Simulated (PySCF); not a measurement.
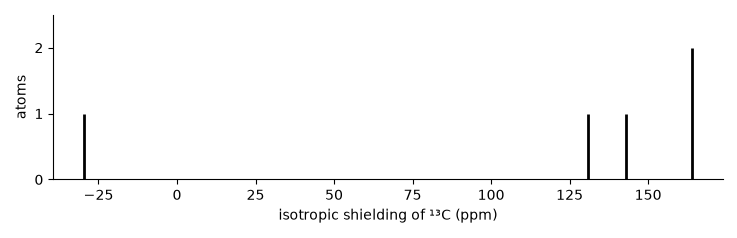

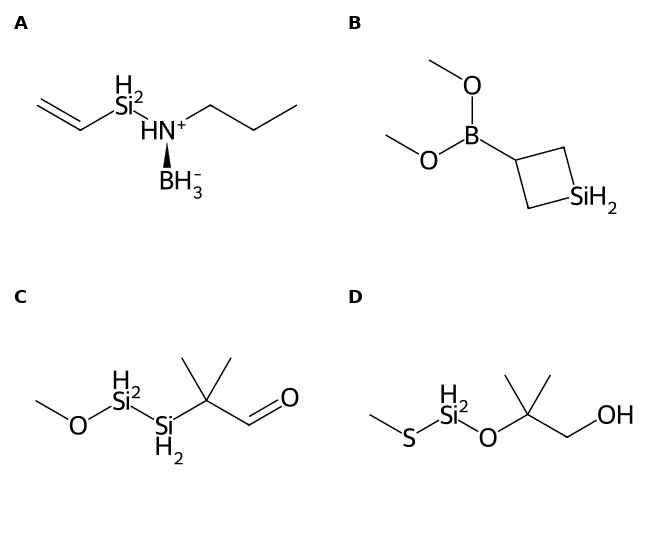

The sticks are computed shieldings of one of the molecules, for one fixed geometry (GFN2-xTB) with near-equal lines merged to their mean. Low shielding means a high chemical shift. Method: GIAO PBE0/pcSseg-1 NMR shielding, non-relativistic, gas phase (PySCF 2.14.0).

### Match the spectrum to a structure.

C, `CO[SiH2][SiH2]C(C)(C)C=O`. Its 5 C atoms give lines at −29.7, 130.8, 143.0, 164.0 (2 atoms) ppm.

The geometry is semi-empirical. Around B, Si such bond lengths and angles can be off by a tenth of an ångström or more and by several degrees, and values that hang on the shape move with them.

Time and hardware: 4 timed runs behind this (PBE0/pcSseg-1 NMR shielding; inputs of 22 to 24 atoms) needed 1.7 to 3.1 min of wall time each, on one thread of Intel Xeon at 2.5 GHz or Intel Xeon at 2.7 GHz. The hosts were shared with other jobs.
